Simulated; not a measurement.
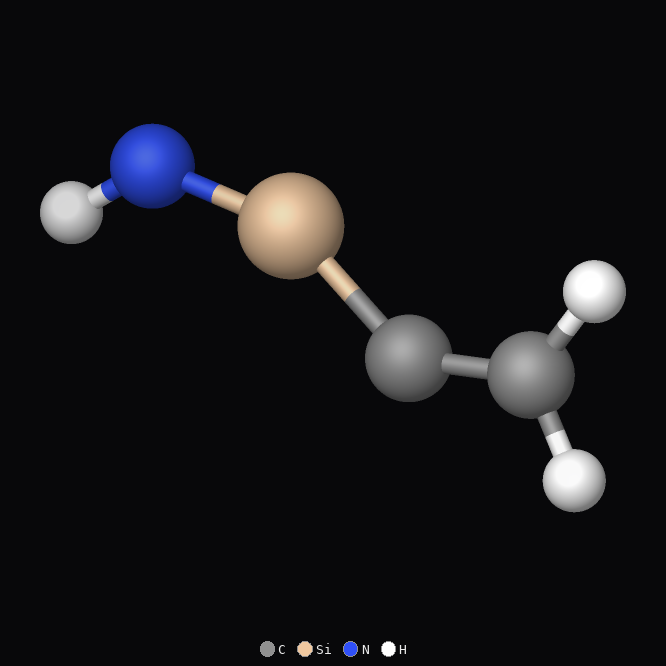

Source: calculation with the program.

Every bond is drawn as one stick, whatever its order.

Q: Which formula does it have?

A: C₂H₃NSi, 7 atoms: 2 carbon, 3 hydrogen, 1 nitrogen and 1 silicon.

Q: How many bonds of each kind are drawn?

A: 2 C–H, 1 C–C, 1 C–Si, 1 N–Si, 1 N–H. Sticks follow a distance rule.

The PBE0-D4/def2-TZVP run behind this (7 atoms in its input) needed 26 s of wall time on 2 threads of Arm Neoverse V2. The host was shared, and the program was a development build.
